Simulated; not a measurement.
Run report: HfB2, single-point calculation

HfB2 (3 atoms in the cell), computed with DFT PBE, spin-orbit coupling, plane waves, PAW.

It belongs to a series of runs on one base structure; here: volume × 1.05, atoms carried along. Figures and captions count atoms from 1; the log counts them from 0 in places.

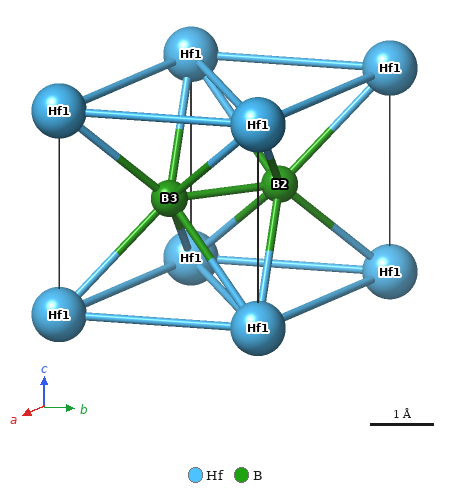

**Figure 1.** The structure as given in the input (ball-and-stick view of the cell of the calculation, seen at an oblique angle; atoms are numbered from 1 in the order of the input).

## Key numbers

```json
{"quantity": "outcome", "value": "converged"}
{"quantity": "space group (tolerance 0.01 Å)", "value": "P6/mmm (191)"}
{"quantity": "electrons treated", "value": "32"}
{"quantity": "free energy", "value": "−16054.7872 eV"}
{"quantity": "Fermi energy", "value": "19.784 eV"}
{"quantity": "gap on the k-point mesh", "value": "none (metallic)"}
{"quantity": "net moment of the cell", "value": "0.00 μB"}
{"quantity": "integrated absolute moment", "value": "0.00 μB"}
{"quantity": "pressure", "value": "−10.73 GPa"}
{"quantity": "largest force (length of the vector)", "value": "under 0.001 eV/Å"}
{"quantity": "hardware", "value": "4 threads of Intel Xeon (Sapphire Rapids), 32 GiB of memory available, shared host"}
{"quantity": "wall time", "value": "53 s (CPU time 3.2 min)"}
{"quantity": "peak memory", "value": "1 GiB"}
```

## Input
```yaml
crystal:
  lattice:
    - [3.2163674779, 0.0, 0.0]
    - [-1.608183739, 2.7854559438, 0.0]
    - [0.0, 0.0, 3.4825606864]
  atoms:
    - { symbol: Hf, position: [0.0, 0.0, 0.0] }
    - { symbol: B, position: [0.3333333333, 0.6666666667, 0.5] }
    - { symbol: B, position: [0.6666666667, 0.3333333333, 0.5] }
basis:
  ecutwfc: 420
  ecutrho_ratio: 4
kpoints:
  mp_grid: { grid: [8, 8, 6] }
hamiltonian:
  xc: pbe
scf:
  occupations: { method: gaussian, width: 0.05 }
output:
  forces: true
  stress: true
  eigenvalues: true
  populations: true
  topological_invariants: true
magnetization:
  noncollinear: true
  spin_orbit: true
```

Command:
```bash
dft run input.yaml --threads 4 --pin off --max-ram 9216MiB --backend cpu --events-out ev --progress --plain --runs-dir out
```

## The program's output
```
band count auto-derived: 48 (N_el = 32.0; filled up to band 32; 40 without output.topological_invariants, output.pair_interaction, output.eigenstates.de_dk, output.active_space.bands or, under a hybrid functional, output.transmission)
Engine: dft, x86_64-unknown-linux-gnu
Pseudopotentials: kind: paw_fr
Pseudopotential: Hf, paw_fr, valence charge 26, recommended cutoff 420 eV (normal), Hf.paw#standard-fr
Pseudopotential: B, paw_fr, valence charge 3, recommended cutoff 420 eV (normal), B.paw#standard-fr
Functional definition: PBE
  parameter kappa = 0.804
  parameter beta = 0.06672455060314922
  exchange = pbe_x(kappa = kappa, mu = beta*pi^2/3)
  correlation = pbe_c(beta = beta)
non-collinear run that drives no moment, with spin-orbit: no starting moment large enough to seed its density (crystal.atoms[].spin), no starting occupations that ask for one, no magnetisation constraint and no magnetic field, so the semilocal B_xc is pinned to zero
Crystal: 3 atoms, lattice volume = 31.200 Å³
Basis set: ecut = 420 eV, 623 PW (Γ), exchange–correlation on 48×48×48 points (8 copies of the dense FFT grid, shifted against one another)
Bands: 48, of which v1, the nominal top of the filled ones, is band 32 counted from 1 (31 counted from 0)
Symmetry: 24 space group operations + 24 with time reversal
Magnetic group: BNS 191.234 (UNI 1464), of the structure as read, at distance tolerance 3.1e-5 Å
k-points: 40 of 384
Projection manifold: j_resolved (fully-relativistic pseudo-atomic orbitals)
Non-local potential: Hf, projectors of the file, l = 0: 3, l = 1: 4, l = 2: 4, l = 3: 6
Non-local potential: B, projectors of the file, l = 0: 2, l = 1: 4, l = 2: 2
PAW form: soft (Blöchl's): semilocal exchange-correlation on the pseudo side does not see the compensation charge
PAW one-centre angular grid: Hf, 590 points (default); XC on 64 Gauss nodes
PAW one-centre angular grid: B, 110 points (default); XC on 64 Gauss nodes
Initial density: superposition of atomic densities (chi_scale 0.1, normalization cell, long waves kept (reshape's long-wave potential 0.00 eV rms))
Initial wavefunctions: pseudopotential atomic-orbital guess
Functional: x = pbe(κ = 0.804, μ = 0.2195149727645171), c = pbe(β = 0.06672455060314922)
SCF iter   1: F=—  HF=-16055.384327 eV  |F-HF|=—  |Δ(HF+E_count)|=         —  Δρ=6.10e-2  dr2=1.77e0  dr2_m=0.00e0 (ungated)  ethr=3.10e-3  |M|=0.00e0 ∫|m|=0.00e0 μB  |m|>n=0.0e0 m-floor=0.0e0 τ_xc=0.0e0  β_m=0.30  ⟨swp⟩=5.1  Hψ=3860  notcnv=0  defer=48
preconditioner: auto → none  [insulator: Δε(μ)=0.064 eV  Ē_g=18.875 eV  σ=0.050 eV  W_gap=0.64  n_scr=8 (ndim 8)  ℏωp=36.4 eV  f_vac=0.000  D(μ)=0.57/eV (n_scr^D=2)  ε∞_Penn≈4.7]
SCF iter   2: F=—  HF=-16054.839766 eV  |F-HF|=—  |Δ(HF+E_count)|=   5.45e-1  Δρ=2.56e-2  dr2=1.40e-1  dr2_m=0.00e0 (ungated)  ethr=3.10e-3  |M|=0.00e0 ∫|m|=0.00e0 μB  |m|>n=0.0e0 m-floor=0.0e0 τ_xc=0.0e0  β_m=0.35  ⟨swp⟩=2.5  Hψ=1562  notcnv=0  defer=400
SCF iter   3: F=—  HF=-16054.792338 eV  |F-HF|=—  |Δ(HF+E_count)|=   4.74e-2  Δρ=1.31e-2  dr2=2.11e-2  dr2_m=0.00e0 (ungated)  ethr=4.37e-4  |M|=0.00e0 ∫|m|=0.00e0 μB  |m|>n=0.0e0 m-floor=0.0e0 τ_xc=0.0e0  β_m=0.47  ⟨swp⟩=2.5  Hψ=1554  notcnv=0  defer=402
SCF iter   4: F=—  HF=-16054.787396 eV  |F-HF|=—  |Δ(HF+E_count)|=   4.94e-3  Δρ=3.88e-3  dr2=1.65e-3  dr2_m=0.00e0 (ungated)  ethr=6.58e-5  |M|=0.00e0 ∫|m|=0.00e0 μB  |m|>n=0.0e0 m-floor=0.0e0 τ_xc=0.0e0  β_m=0.53  ⟨swp⟩=2.0  Hψ=1531  notcnv=0  defer=402
SCF iter   5: F=—  HF=-16054.787238 eV  |F-HF|=—  |Δ(HF+E_count)|=   1.59e-4  Δρ=5.41e-4  dr2=4.72e-5  dr2_m=0.00e0 (ungated)  ethr=5.14e-6  |M|=0.00e0 ∫|m|=0.00e0 μB  |m|>n=0.0e0 m-floor=0.0e0 τ_xc=0.0e0  β_m=0.60  ⟨swp⟩=2.0  Hψ=1119  notcnv=0  defer=402
SCF iter   6: F=—  HF=-16054.787241 eV  |F-HF|=—  |Δ(HF+E_count)|=   2.81e-6  Δρ=1.14e-4  dr2=1.75e-6  dr2_m=0.00e0 (ungated)  ethr=1.47e-7  |M|=0.00e0 ∫|m|=0.00e0 μB  |m|>n=0.0e0 m-floor=0.0e0 τ_xc=0.0e0  β_m=0.75  ⟨swp⟩=2.0  Hψ=1444  notcnv=0  defer=402
SCF iter   7: F=-16054.787240 eV  HF=-16054.787240 eV  |F-HF|=5.32e-8  |Δ(HF+E_count)|=   2.51e-7  Δρ=9.61e-6  dr2=6.28e-8  dr2_m=0.00e0 (ungated)  ethr=3.13e-10  |M|=0.00e0 ∫|m|=0.00e0 μB  |m|>n=0.0e0 m-floor=0.0e0 τ_xc=0.0e0  ⟨swp⟩=9.3  Hψ=5361  notcnv=0
Converged-ψ floor refinement (derivative, response, wavefunction or occupation consumer): ⟨swp⟩=5.8  Hψ=7159  notcnv=0
SCF 1 converged in 7 iterations: F = -16054.787240 eV  dr2 = 6.28e-8
  greatest PAW one-centre occupation: 0.998 electrons in one spin orbital (limit 2), on the Hf atom at site 0 (counted from 0), in its partial waves of l = 0
```

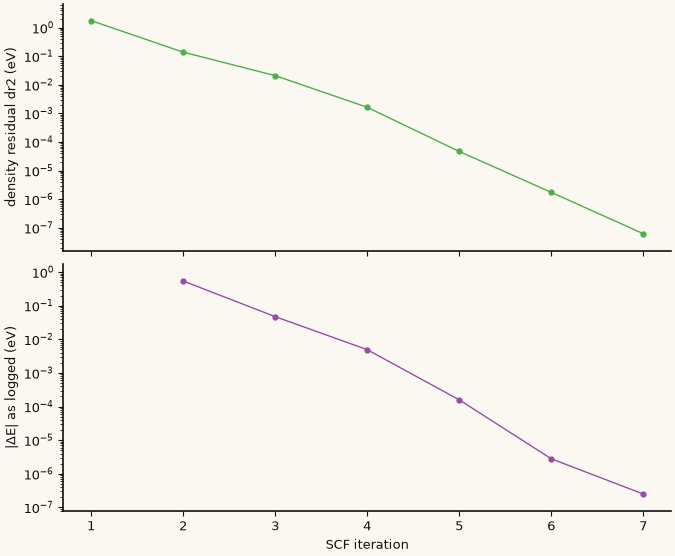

**Figure 2.** Convergence of the self-consistent field: density residual dr2 and size of the energy change against the SCF iteration. The residual falls at every step.

```
NSCF: frozen V_eff on 60 k-points
SCF converged after 7 iterations
Magnetization: |M| = 0.0000 μB,  M = (+0.0000, +0.0000, +0.0000) μB
Absolute magnetization: 0.0000 μB (∫|m|)
  site 0: m = (+0.0000, +0.0000, +0.0000) μB, |m| = 0.0000 μB  (R = 1.05 Å)
  site 1: m = (+0.0000, +0.0000, +0.0000) μB, |m| = 0.0000 μB  (R = 0.77 Å)
  site 2: m = (+0.0000, +0.0000, +0.0000) μB, |m| = 0.0000 μB  (R = 0.77 Å)
Free energy (F): -16054.787240 eV
Harris-Foulkes:  -16054.787240 eV  (|F-HF|=5.32e-8)
Internal energy: -16054.786871 eV  (E = F + TS)
E sigma→0 (E₀):  -16054.787056 eV
Entropy (-TS):   -0.000369 eV (-0.123 meV/atom)
Fermi energy:    19.783892 eV
--- Per-component energies (eV) ---
  E_band       = 94.974169
  E_kinetic    = 521.181839
  E_local      = -5393.105836  (includes V_loc(G=0)·N_el)
  E_nonlocal   = -1223.885193
  E_hartree    = 2558.168516
  E_xc         = -364.997723
  E_vxc        = -344.027056  (∫ρ·V_xc dr)
  E_paw        = -7103.025832  (= ΣΔE_a)
  E_vpaw       = 1418.455014  (= ΣTr[D̂ρ^β])
  E_aug_tail   = -0.000008  (compensation charges beyond the density's cutoff)
  E_ewald      = -5049.122634
  E_smearing   = -0.000369  (= −TS)
  E_closure    = -0.000000  (closes the sum)
  Σ components = -16054.787240   (vs F -16054.787240, Δ=0.00e0)
--- Forces (eV/Å), atoms counted from 1 ---
  atom   1  Hf     0.00000000     0.00000000     0.00000000
  atom   2  B      0.00000000    -0.00000000     0.00000000
  atom   3  B     -0.00000000     0.00000000     0.00000000
  max |Σ_I F_I| component: 2.78e-17 eV/Å
--- Stress (GPa, compression-positive) ---
      -13.310590       0.000000       0.000000
        0.000000     -13.310590       0.000000
        0.000000       0.000000      -5.566459
  P = ⅓ Tr σ = -10.7292 GPa (-107.292 kbar)
--- Band table (eV; the first three rows and the last of 40) ---
  k-point 0: bands = ["-42.2769", "-42.2769", "-16.5459", "-16.5459", "-8.9231", "-8.9231", "-8.6242", "-8.6242", "6.0713", "6.0713", "6.7948", "6.7948", "6.8083", "6.8083", "6.8396", "6.8396", "8.5253", "8.5253", "8.5447", "8.5447", "8.5457", "8.5457", "8.5962", "8.5962", "16.5059", "16.5059", "16.6034", "16.6034", "16.7550", "16.7550", "16.9509", "16.9509", "23.1748", "23.1748", "23.3633", "23.3633", "23.8490", "23.8490", "24.0208", "24.0208", "24.0232", "24.0232", "24.2865", "24.2865", "24.2984", "24.2984", "26.8301", "26.8301"]
  k-point 1: bands = ["-42.2752", "-42.2752", "-16.5560", "-16.5560", "-8.9789", "-8.9789", "-8.6176", "-8.6176", "6.4837", "6.4837", "6.7964", "6.7964", "6.8068", "6.8068", "6.8391", "6.8391", "8.5259", "8.5259", "8.5413", "8.5413", "8.5471", "8.5471", "8.5954", "8.5954", "14.6881", "14.6881", "16.7880", "16.7880", "16.8824", "16.8824", "18.8774", "18.8774", "21.3833", "21.3833", "21.5544", "21.5544", "23.0908", "23.0908", "23.4149", "23.4149", "23.9271", "23.9271", "26.4673", "26.4673", "26.6061", "26.6061", "26.8193", "26.8193"]
  k-point 2: bands = ["-42.2718", "-42.2718", "-16.5765", "-16.5765", "-9.0866", "-9.0866", "-8.6044", "-8.6044", "6.7933", "6.7933", "6.8037", "6.8037", "6.8379", "6.8379", "7.5405", "7.5405", "8.5324", "8.5324", "8.5349", "8.5349", "8.5523", "8.5523", "8.5941", "8.5941", "12.5777", "12.5777", "17.5704", "17.5704", "17.6428", "17.6428", "19.9719", "19.9719", "20.1411", "20.1411", "20.9192", "20.9192", "21.3946", "21.3946", "21.7023", "21.7023", "24.1196", "24.1196", "26.1437", "26.1437", "29.5939", "29.5939", "29.9560", "29.9560"]
  k-point 39: bands = ["-42.2311", "-42.2311", "-16.7099", "-16.7099", "-9.2002", "-9.2002", "-9.0620", "-9.0620", "6.8002", "6.8002", "6.8021", "6.8021", "6.8396", "6.8396", "8.5250", "8.5250", "8.5376", "8.5376", "8.5409", "8.5409", "8.5901", "8.5901", "10.0818", "10.0818", "11.1803", "11.1803", "14.1743", "14.1743", "16.0117", "16.0117", "16.4936", "16.4936", "23.9599", "23.9599", "24.6888", "24.6888", "25.3494", "25.3494", "25.9335", "25.9335", "26.4496", "26.4496", "27.2005", "27.2005", "27.6349", "27.6349", "29.0267", "29.0267"]
--- Löwdin populations: 3 sites ---
  site symbol       q [e]
     0     Hf     25.2816
     1      B      3.3439
     2      B      3.3439
  spilling = 0.000957 (of n_electrons = 32.000000)
--- Topological invariants of the lowest 32 bands, as many as the electrons (of this functional, at the state reached) ---
  no Z2 indices: the filled and the empty bands are not found separated everywhere
  by the parities at the time-reversal-invariant momenta: Z2 = 0;(001), if the filled and the empty bands are apart between them
  bands 32 and 33 are not found separated in these cells of the mesh, within one of each symmetry-equivalent set of those that the search began with, neighbours on one line: 2
    smallest gap kept 0.0013 eV, known to 1.5e-3 eV, at k = (0.0308, 0.0310, 0.5000) in reciprocal vectors, cells: 2
  unless the bands touch there, this mesh does not resolve the cell: use a denser kpoints.mp_grid, a higher basis.ecutwfc or a larger scf.n_extra_bands
  smallest direct gap kept (no minimum is searched for): 0.0013 eV, known to 1.5e-3 eV, at k = (0.0308, 0.0310, 0.5000) in reciprocal vectors
  plane       ν
  k1 = 0      0
  k1 = 1/2    0
  k2 = 0      0
  k2 = 1/2    0
  k3 = 0      1
  k3 = 1/2    –   in a cell that reaches it, or an image of one, bands 32 and 33 are not found separated: smallest gap kept 0.0013 eV, known to 1.5e-3 eV, at k = (0.0308, 0.0310, 0.5000) in reciprocal vectors
```

## File populations.tsv
```
# site	symbol	l	j	q
# orbitals = lowdin
# n_electrons = 32.000000
# spilling = 0.000957
0	Hf	0_5S	0.5	1.940640
0	Hf	0_6S	0.5	0.350150
0	Hf	1_5P	0.5	1.996395
0	Hf	1_5P	1.5	3.987420
0	Hf	2_5D	1.5	1.271688
0	Hf	2_5D	2.5	1.745774
0	Hf	3_4F	2.5	5.995653
0	Hf	3_4F	3.5	7.993891
1	B	0_2S	0.5	0.720701
1	B	1_2P	0.5	0.881904
1	B	1_2P	1.5	1.741275
2	B	0_2S	0.5	0.720701
2	B	1_2P	0.5	0.881904
2	B	1_2P	1.5	1.741275
```

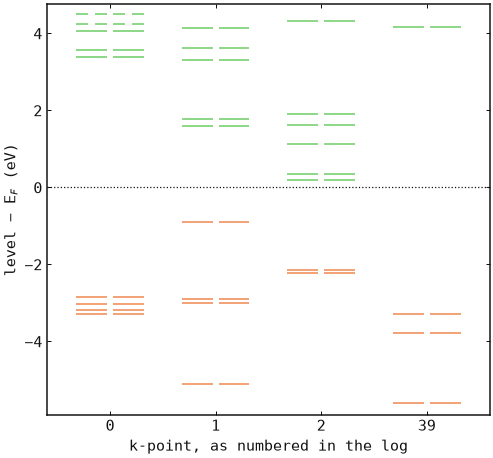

**Figure 3.** Kohn–Sham levels near the Fermi level (dotted) at the few k-points that the log prints; levels within 0.02 eV of each other stand side by side. The system is metallic on the full mesh.
